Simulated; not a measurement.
# Pulling apart: C2, between Pd (111) faces with pyramids, part 6 of 6

Wanted: the geometry, energy and conductance at each step of a pull.

DFT PBE, plane waves, PAW; relaxation of a junction, electrodes held but for their tips (the session's first sound run).

So far, conductance of the junction (G₀): step 3 (transmission between the leads, displacement 0 Å) 1.13; step 5 (displacement 0.3 Å) 1.22; step 7 (displacement 0.6 Å) 1.39; step 9 (displacement 0.9 Å) 1.59; step 11 (displacement 1.3 Å) 1.63.

## (14) Transmission, displacement 1.8 Å

This step: DFT PBE, plane waves, PAW; transmission of a junction between electrodes.

The transmission is computed for this geometry in the same way.

Contents of input.yaml:

```yaml
crystal:
  lattice:
    - [8.3580021536, 0.0, 0.0]
    - [4.1790010768, 7.2382421899, 0.0]
    - [0.0, 0.0, 27.289374137]
  atoms:
    - { symbol: Pd, position: [0.722222222, 0.722222222, -1.0e-10] }
    - { symbol: Pd, position: [0.722222222, 0.055555556, -1.0e-10] }
    - { symbol: Pd, position: [0.722222222, 0.388888889, -1.0e-10] }
    - { symbol: Pd, position: [0.055555556, 0.722222222, -1.0e-10] }
    - { symbol: Pd, position: [0.0555555557, 0.0555555557, -1.0e-10] }
    - { symbol: Pd, position: [0.0555555557, 0.3888888887, -1.0e-10] }
    - { symbol: Pd, position: [0.388888889, 0.722222222, -1.0e-10] }
    - { symbol: Pd, position: [0.3888888887, 0.0555555557, -1.0e-10] }
    - { symbol: Pd, position: [0.388888889, 0.388888889, -1.0e-10] }
    - { symbol: Pd, position: [0.8333333333, 0.8333333333, 0.0833569884] }
    - { symbol: Pd, position: [0.833333333, 0.166666667, 0.0833569884] }
    - { symbol: Pd, position: [0.833333333, 0.5, 0.0833569884] }
    - { symbol: Pd, position: [0.166666667, 0.833333333, 0.0833569884] }
    - { symbol: Pd, position: [0.1666666667, 0.1666666667, 0.0833569884] }
    - { symbol: Pd, position: [0.166666667, 0.5, 0.0833569884] }
    - { symbol: Pd, position: [0.5, 0.833333333, 0.0833569884] }
    - { symbol: Pd, position: [0.5, 0.166666667, 0.0833569884] }
    - { symbol: Pd, position: [0.5, 0.5, 0.0833569884] }
    - { symbol: Pd, position: [0.9444444443, 0.9444444443, 0.1667139779] }
    - { symbol: Pd, position: [0.944444444, 0.277777778, 0.1667139779] }
    - { symbol: Pd, position: [0.9444444443, 0.6111111113, 0.1667139779] }
    - { symbol: Pd, position: [0.277777778, 0.944444444, 0.1667139779] }
    - { symbol: Pd, position: [0.277777778, 0.277777778, 0.1667139779] }
    - { symbol: Pd, position: [0.277777778, 0.611111111, 0.1667139779] }
    - { symbol: Pd, position: [0.6111111113, 0.9444444443, 0.1667139779] }
    - { symbol: Pd, position: [0.611111111, 0.277777778, 0.1667139779] }
    - { symbol: Pd, position: [0.611111111, 0.611111111, 0.1667139779] }
    - { symbol: Pd, position: [0.3924605746, 0.3924605746, 0.2471195644] }
    - { symbol: Pd, position: [0.7150788508, 0.3924605746, 0.2471195644] }
    - { symbol: Pd, position: [0.3924605746, 0.7150788508, 0.2471195644] }
    - { symbol: Pd, position: [0.5, 0.5, 0.3644617879] }
    - { symbol: C, position: [0.5, 0.5, 0.4346400775] }
    - { symbol: C, position: [0.5, 0.5, 0.4820029332] }
    - { symbol: Pd, position: [0.5, 0.5, 0.5521812228] }
    - { symbol: Pd, position: [0.6075394254, 0.6075394254, 0.6695234463] }
    - { symbol: Pd, position: [0.2849211492, 0.6075394254, 0.6695234463] }
    - { symbol: Pd, position: [0.6075394254, 0.2849211492, 0.6695234463] }
    - { symbol: Pd, position: [0.388888889, 0.388888889, 0.7499290329] }
    - { symbol: Pd, position: [0.388888889, 0.722222222, 0.7499290329] }
    - { symbol: Pd, position: [0.3888888887, 0.0555555557, 0.7499290329] }
    - { symbol: Pd, position: [0.722222222, 0.388888889, 0.7499290329] }
    - { symbol: Pd, position: [0.722222222, 0.722222222, 0.7499290329] }
    - { symbol: Pd, position: [0.722222222, 0.055555556, 0.7499290329] }
    - { symbol: Pd, position: [0.0555555557, 0.3888888887, 0.7499290329] }
    - { symbol: Pd, position: [0.055555556, 0.722222222, 0.7499290329] }
    - { symbol: Pd, position: [0.0555555557, 0.0555555557, 0.7499290329] }
    - { symbol: Pd, position: [0.5, 0.5, 0.8332860224] }
    - { symbol: Pd, position: [0.5, 0.833333333, 0.8332860224] }
    - { symbol: Pd, position: [0.5, 0.166666667, 0.8332860224] }
    - { symbol: Pd, position: [0.833333333, 0.5, 0.8332860224] }
    - { symbol: Pd, position: [0.8333333333, 0.8333333333, 0.8332860224] }
    - { symbol: Pd, position: [0.833333333, 0.166666667, 0.8332860224] }
    - { symbol: Pd, position: [0.166666667, 0.5, 0.8332860224] }
    - { symbol: Pd, position: [0.166666667, 0.833333333, 0.8332860224] }
    - { symbol: Pd, position: [0.1666666667, 0.1666666667, 0.8332860224] }
    - { symbol: Pd, position: [0.611111111, 0.611111111, 0.9166430109] }
    - { symbol: Pd, position: [0.6111111113, 0.9444444443, 0.9166430109] }
    - { symbol: Pd, position: [0.611111111, 0.277777778, 0.9166430109] }
    - { symbol: Pd, position: [0.9444444443, 0.6111111113, 0.9166430109] }
    - { symbol: Pd, position: [0.9444444443, 0.9444444443, 0.9166430109] }
    - { symbol: Pd, position: [0.944444444, 0.277777778, 0.9166430109] }
    - { symbol: Pd, position: [0.277777778, 0.611111111, 0.9166430109] }
    - { symbol: Pd, position: [0.277777778, 0.944444444, 0.9166430109] }
    - { symbol: Pd, position: [0.277777778, 0.277777778, 0.9166430109] }
kpoints:
  mp_grid: { grid: [4, 4, 1] }
scf:
  occupations: { method: fermi_dirac, width: 0.1 }
hamiltonian:
  xc: pbe
output:
  transmission:
    leads: [[55, 0]]
    e_range: [-0.42, 0.42]
    de: 0.035
    kmesh: [4, 4]
  write_potential: true
  write_density: true
  volumetric_format: npy
```

Launch:

```sh
dft run input.yaml --threads 16 --pin off --max-ram 61440MiB --backend cuda --events-out ev --progress --plain --runs-dir out --max-vram 78GiB
```

Numbers of over 12 decimals in the logs are rounded to 6 here.

Output:

```text
[...]
Crystal: 64 atoms, lattice volume = 1650.932 Å³
Basis set: ecut = 420 eV, 32179 PW (Γ)
Bands: 675, of which v1, the nominal top of the filled ones, is band 562 counted from 1 (561 counted from 0)
Symmetry: 12 space group operations
[...]
k-points: 4 of 16
[...]
transmission: 168 of 168 steps passed
[...]
SCF converged after 21 iterations
[...]
--- Transmission ---
  basis      : 517 plane waves across, 42 finite elements along
  points     : 4, standing for a mesh of 4 x 4
  on the GPU : 4 of these points
[...]
filled         : 45.7 meV over the level at which it is neutral
    channels       : 1.056250e1 a spin
[...]
junction   : crystal 0 to crystal 0, -0.44 to 24.58 Å
    transmission   : 1.164459e0 a spin
[...]
resistance     : 5.8675e-3 Ω µm² beyond half of each lead's own
```

Wall time 1.9 min (1 × NVIDIA GB200 with 16 threads of Arm Neoverse V2, shared host); peak memory 6.6 GiB.

Transmission, one spin against energy, zero at the Fermi level:

| energy (eV) | transmission, one spin |
| --- | --- |
| -0.420 | 1.38 |
| -0.385 | 0.639 |
| -0.315 | 0.385 |
| -0.280 | 0.447 |
| -0.245 | 0.658 |
| -0.210 | 0.468 |
| -0.175 | 0.571 |
| -0.140 | 0.975 |
| -0.070 | 2.03 |
| -0.035 | 1.36 |
| 0.000 | 1.16 |
| 0.035 | 0.973 |
| 0.070 | 0.697 |
| 0.140 | 0.362 |
| 0.175 | 0.285 |
| 0.210 | 0.234 |
| 0.280 | 0.172 |
| 0.315 | 0.152 |
| 0.385 | 0.124 |
| 0.420 | 0.111 |

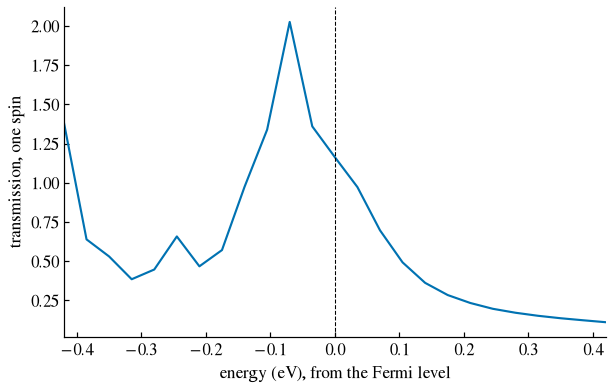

Transmission, one spin against energy.

The conductance is 1.19 G₀. The conductance is 0.73 times that of the last run that gave one. The lead's Hamiltonian steps by 59.0 meV, which the program calls too much for a lead. The largest term of the program's error estimate is over 1000 %, from the steps of its leads' Hamiltonians or their offsets.

## (15) The series together

Times are for 1 × NVIDIA GB200 with 16 threads of Arm Neoverse V2, shared host. Results by setting:

| no. | displacement (Å) | conductance at 300 K (G₀) | time | memory (GiB) |
| --- | --- | --- | --- | --- |
| 1 | 0 | 1.131 | 1.8 min | 6.6 |
| 2 | 0.3 | 1.216 | 1.9 min | 6.5 |
| 3 | 0.6 | 1.389 | 1.7 min | 6.4 |
| 4 | 0.9 | 1.588 | 1.8 min | 6.5 |
| 5 | 1.3 | 1.629 | 1.8 min | 6.5 |
| 6 | 1.8 | 1.190 | 1.9 min | 6.6 |

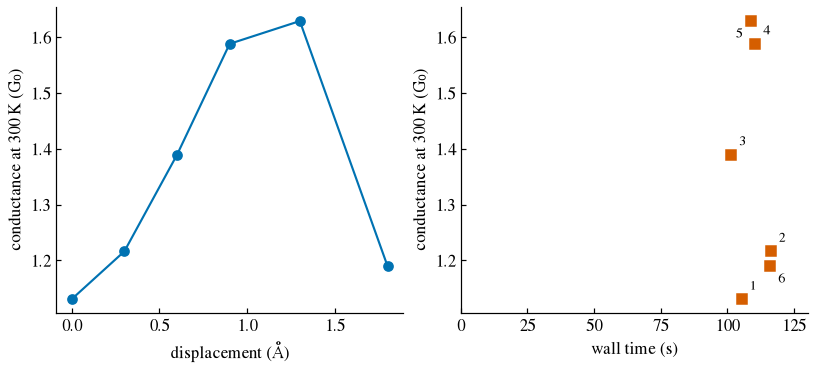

The series as plots; the last panel sets the first result against cost, with the runs numbered as in the table.

The runs together. The transmission by energy, zero at the Fermi level:

| energy (eV) | 0 | 0.3 | 0.6 | 0.9 | 1.3 | 1.8 |
| --- | --- | --- | --- | --- | --- | --- |
| -0.420 | 1.92 | 1.71 | 1.61 | 1.62 | 1.66 | 1.38 |
| -0.350 | 2.75 | 2.48 | 2.14 | 1.75 | 1.13 | 0.531 |
| -0.280 | 2.57 | 2.44 | 1.93 | 1.40 | 0.913 | 0.447 |
| -0.175 | 1.96 | 2.05 | 1.95 | 1.39 | 0.878 | 0.571 |
| -0.105 | 1.47 | 1.58 | 1.77 | 1.80 | 1.41 | 1.34 |
| -0.035 | 0.895 | 0.996 | 1.26 | 1.76 | 2.23 | 1.36 |
| 0.000 | 1.02 | 1.23 | 1.38 | 1.78 | 1.70 | 1.16 |
| 0.035 | 1.16 | 1.25 | 1.87 | 1.26 | 1.06 | 0.973 |
| 0.070 | 1.73 | 1.53 | 0.974 | 0.850 | 0.783 | 0.697 |
| 0.105 | 1.29 | 0.828 | 0.685 | 0.640 | 0.604 | 0.493 |
| 0.175 | 0.505 | 0.472 | 0.463 | 0.459 | 0.407 | 0.285 |
| 0.280 | 0.352 | 0.360 | 0.353 | 0.330 | 0.264 | 0.172 |
| 0.350 | 0.323 | 0.321 | 0.302 | 0.271 | 0.21 | 0.137 |
| 0.420 | 0.291 | 0.279 | 0.252 | 0.220 | 0.168 | 0.111 |

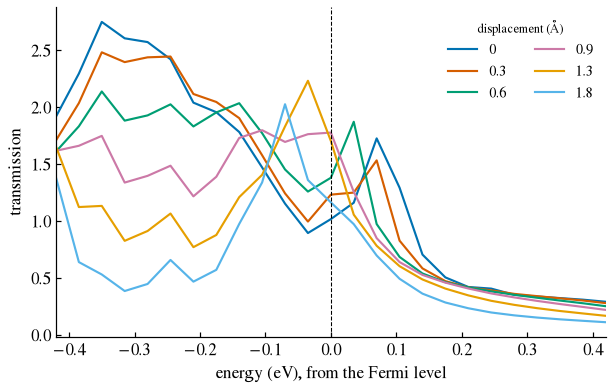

Transmission, plotted against energy.

## (16) Results

```json
{
  "conductance at 0 Å": "1.13 G₀",
  "conductance at 0.3 Å": "1.22 G₀",
  "conductance at 0.6 Å": "1.39 G₀",
  "conductance at 0.9 Å": "1.59 G₀",
  "conductance at 1.3 Å": "1.63 G₀",
  "conductance at 1.8 Å": "1.19 G₀",
  "largest mean force between two steps, from the relaxed energies": "2.85 nN"
}
```

**Reading.** Along the trace the conductance goes from 1.13 G₀ to 1.19 G₀, with a maximum of 1.63 G₀ on the way. The mean force, from the relaxations' energies at zero smearing, peaks at 2.85 nN between 0.6 and 0.9 Å, and it has not fallen to half of that by the last step, so the contact still bears load. From the first step to the last, the distance that grows most is that between a tip atom and the electrode behind it, from 2.73 to 3.56 Å. Only 10 atoms are free, and every relaxation keeps 12 symmetry operations or more, which bars some slips and sideways moves. On the relaxations' thin mesh such forces are good to some tenths of a nN. Each step is relaxed from the one before without thermal motion; a real trace also samples thermal rearrangements. Transport is coherent and elastic here: the atoms are frozen, so scattering by vibrations plays no part. In 6 runs the program finds the step of the lead's Hamiltonian too large, so longer leads may change the transmission. One term of the program's error estimate for a conductance, of a junction or of the perfect wire, exceeds 1000 % in this session. A junction with open d shells ran without spin, and none was tried there; atoms at the junction may want a moment.

[Logs are printed without paths, hosts, clocks, repeated set-up lines and the standing remarks that a program may print on its own settings, such as how far it seeks lower states.]

[Hosts, paths, dates, database ids (printed as entryN), source tags and the programs' standing remarks are cut or masked in the printed files.]
